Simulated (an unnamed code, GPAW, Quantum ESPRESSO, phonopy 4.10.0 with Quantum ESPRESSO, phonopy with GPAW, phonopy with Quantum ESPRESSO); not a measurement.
The system is LiSc, space group Pm-3m.

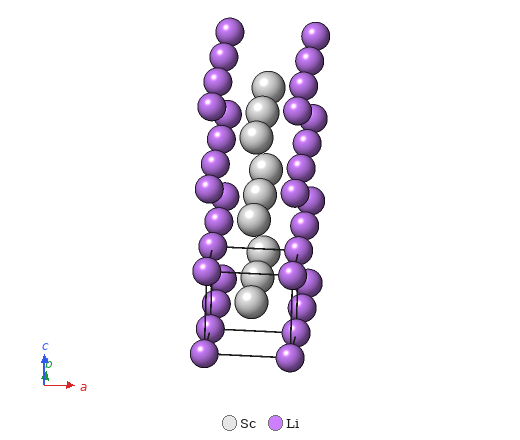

The structure (scandium white, lithium purple). 1×3×3 cells are drawn. Some periodic images of atoms are drawn too.

```xyz
2
Lattice="3.3967 0.0000 0.0000 0.0000 3.3967 0.0000 0.0000 0.0000 3.3967" Properties=species:S:1:pos:R:3 pbc="T T T"
Sc    1.6983    1.6983    1.6983
Li    0.0000    0.0000    0.0000
```

Level of theory: DFT LDA, plane waves, GBRV ultrasoft pseudopotentials, in phonopy 4.10.0 with Quantum ESPRESSO 7.5. Run with X LDA, P GBRV ultrasoft, cutoff 45 Ry, smearing width 0.00735 Ry, 6×6×6 k-mesh, own relaxed cell on, 2×2×2 supercell, displacement 0.02 Å, n displaced cells 2.

Phonopy on the run's constants, 17x17x17 mesh, Gaussian sigma 2.9 cm-1.

**Question.** Predict the phonon density of states against wavenumber.

The top quarter of the spectrum is 96 % motion of Li, the lightest element. Distinct peaks of the phonon density of states (Li) stand at 317 and 357 cm⁻¹; the one at 317 cm⁻¹ is strongest.

The phonon density of states has structure finer than the step of the table below, so its rows give means over 25 cm⁻¹, whole bins alone (the curve runs from -10 to 393 cm⁻¹). Peaks (cm⁻¹: height): Li 316.7: 0.0713, 357.2: 0.0592; Sc 124.2: 0.0693.

The phonon density of states by wavenumber; means over each step; values in 1/cm⁻¹/cell:

```csv
wavenumber (cm⁻¹),Li,Sc
25,1.6e-4,0.00113
50,5.7e-4,0.00450
75,0.00119,0.0118
100,0.00185,0.0327
125,0.00113,0.0489
150,3.7e-4,0.0112
175,8.6e-5,0.00419
200,5.2e-7,1.9e-4
225,0,0
250,0,0
275,0,0
300,0.00795,4.2e-4
325,0.0485,0.00221
350,0.0484,0.00214
375,0.00978,6.1e-4
```

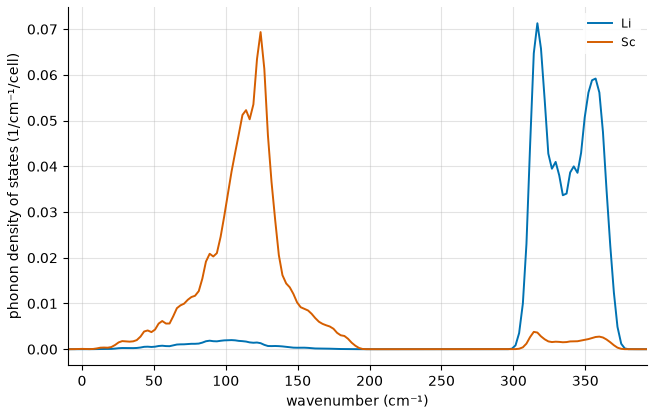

Phonon density of states against wavenumber.

Measured cost of this study's runs, whether or not they are used above (LDA, LiSc), on shared hosts:

| program | run | atoms | k-mesh | cutoff | basis | supercell | hardware | wall time |
| --- | --- | --- | --- | --- | --- | --- | --- | --- |
| unnamed code | SCF | 2 | 6×6×6 | 420 eV | – | – | 4 threads of Intel Xeon at 2.70GHz | 0.53 s |

[Host names and launcher messages were left out of these logs when they were recorded.]

[Logs are printed without paths, hosts, clocks, repeated set-up lines and the standing remarks that a program may print on its own settings, such as how far it seeks lower states.]

[Hosts, paths, dates, database ids (printed as entryN), source tags and the programs' standing remarks are cut or masked in the printed files.]
